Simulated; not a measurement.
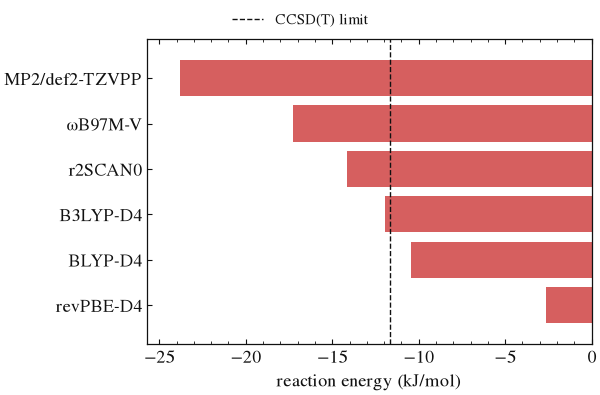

Electronic reaction energy of AlGeNH₅F ([NH2][AlH][GeH2][F]) + H₂O (O) → GeH₃OF ([OH][GeH2][F]) + AlNH₄ ([NH2][AlH2]) (SMILES in brackets) at several levels (functionals in def2-TZVPP unless a basis is named), isolated molecules at PBE0-D4 triple-zeta geometries, minima by their frequencies, no zero-point or thermal terms. The line is frozen-core CCSD(T) at the basis limit (MP2 extrapolated from triple and quadruple zeta, plus CCSD(T) less MP2 in a smaller set). No dispersion term is added to r2SCAN0. The distance of MP2/def2-TZVPP to the limit includes basis error. The limit lies 6.9 kJ/mol from CCSD(T)/def2-TZVPP, so the line itself is uncertain by a part of that.

What range do the values span, the line included?

Answer. From −23.8 kJ/mol (MP2/def2-TZVPP) to −2.7 kJ/mol (revPBE-D4).

What do zero-point energy and temperature add?

Answer. Zero-point change −4.7 kJ/mol; at 298.15 K and 1 bar the CCSD(T) limit plus thermal terms gives an enthalpy of reaction of −20.6 and a free energy of −18.7 kJ/mol (harmonic PBE0-D4 modes, ideal gas).

Known limits of this run: no scalar relativity up to krypton; outer-core shells are correlated without core-valence functions, which makes the correlated values less sure; one conformer of each flexible molecule.
